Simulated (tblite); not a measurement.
Run report: C$_{3}$H$_{10}$FO$_{3}$Si (charge −1), frequency calculation

C$_{3}$H$_{10}$FO$_{3}$Si, charge −1, computed with GFN2-xTB harmonic vibrations, gas phase (tblite 0.8.0).

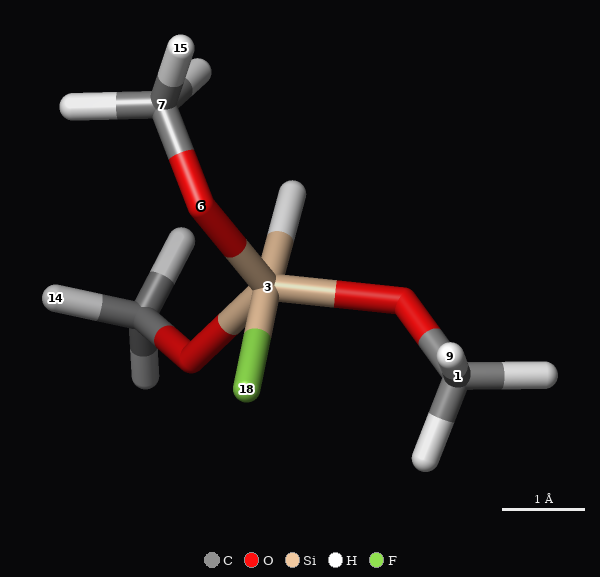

*The structure as given in the input (stick view, seen at a tilt; atoms are numbered from 1 in the order of the input).*

Input
```
{"job": {"kind": "ir", "xc": "GFN2-xTB", "basis": "xTB"}, "charge": -1, "multiplicity": 1}
C      2.635405    -1.215074     0.616473
O      1.594514    -0.823544    -0.201305
Si     0.188440    -0.088886     0.346102
O     -1.143974    -1.015787     0.806803
C     -2.294481    -1.124487     0.072075
O      0.075794     1.581027     0.551413
C     -0.555608     2.429666    -0.319514
H      3.355772    -1.786220     0.016394
H      3.144886    -0.345964     1.049956
H      2.282744    -1.840134     1.441803
H     -0.185717    -0.061315    -1.159260
H     -2.127696    -0.880488    -0.986645
H     -2.682322    -2.149413     0.136083
H     -3.068441    -0.440442     0.454412
H      0.057962     3.327623    -0.476235
H     -0.733089     1.956121    -1.293227
H     -1.530282     2.744025     0.083827
F      0.669177    -0.145985     1.970445
```

The first line tells a small driver script what to run in tblite; the rest is the geometry in Å.

Run as:
```bash
OMP_NUM_THREADS=1 python <driver script> task.json out
```

Output
```
mode    cm-1     km/mol
  1     -31.9      2.39
  2      15.2      3.35
  3      54.9      3.28
  4      64.4      1.25
  5      78.1      1.50
  6     109.2      0.79
  7     160.9      9.90
  8     172.9      6.32
  9     219.3      1.51
 10     286.0      7.64
 11     297.5      6.83
 12     356.4     18.02
 13     362.8     14.12
 14     478.4      6.31
 15     505.6     28.68
 16     644.6    247.36
 17     691.0    379.63
 18     713.8    310.91
 19     953.8    247.11
 20     990.2    347.04
 21    1112.3    209.43
 22    1133.0    112.08
 23    1148.5      1.53
 24    1150.5     78.00
 25    1157.8     17.34
 26    1159.2     38.49
 27    1162.6     18.70
 28    1164.0     16.54
 29    1173.1     26.62
 30    1414.6      3.31
 31    1417.7      0.11
 32    1420.7      2.82
 33    1494.0      2.18
 34    1498.3      2.47
 35    1502.0      6.60
 36    1507.0      2.51
 37    1511.5      1.78
 38    1514.8      0.95
 39    1611.8    496.67
 40    2815.8     89.56
 41    2824.2    164.70
 42    2847.9     77.21
 43    2856.5     82.15
 44    2868.5    127.31
 45    2883.2    154.06
 46    2884.1    155.78
 47    2887.5     81.58
 48    2928.6     75.32
ZPE 348.333  H(298)-E 382.850  G(298)-E 249.134 kJ/mol  S 448.49 J/(mol K)
```

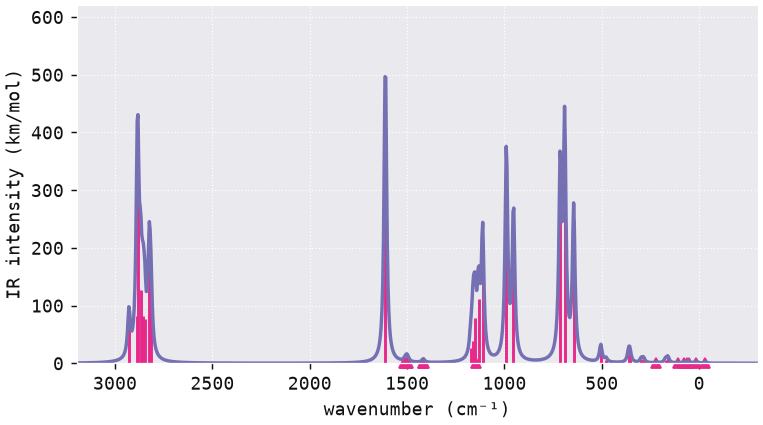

*Harmonic infrared spectrum, unscaled: sticks (degenerate modes added up, dark ones marked on the axis) with a Lorentzian envelope of 16 cm⁻¹ full width, scaled to the tallest stick; imaginary modes are drawn at negative wavenumbers.*

48 modes from 32i to 2929 cm⁻¹, 1 imaginary beyond 8i (32i cm⁻¹): not a clean minimum; so soft a mode can be a shallow saddle, an incomplete relaxation or noise of the force constants. The strongest line is at 1612 cm⁻¹ (497 km/mol).

Key numbers

| quantity | value |
| --- | --- |
| outcome | converged |
| total energy | −831.2560 eV |
| zero-point energy | 83.2530 kcal/mol |
| hardware | 1 CPU thread, shared host |
| wall time | 0.63 s |
| peak memory | 0.3 GiB |

Hardware used: one thread of Arm Neoverse V2. The machine was shared with other jobs.
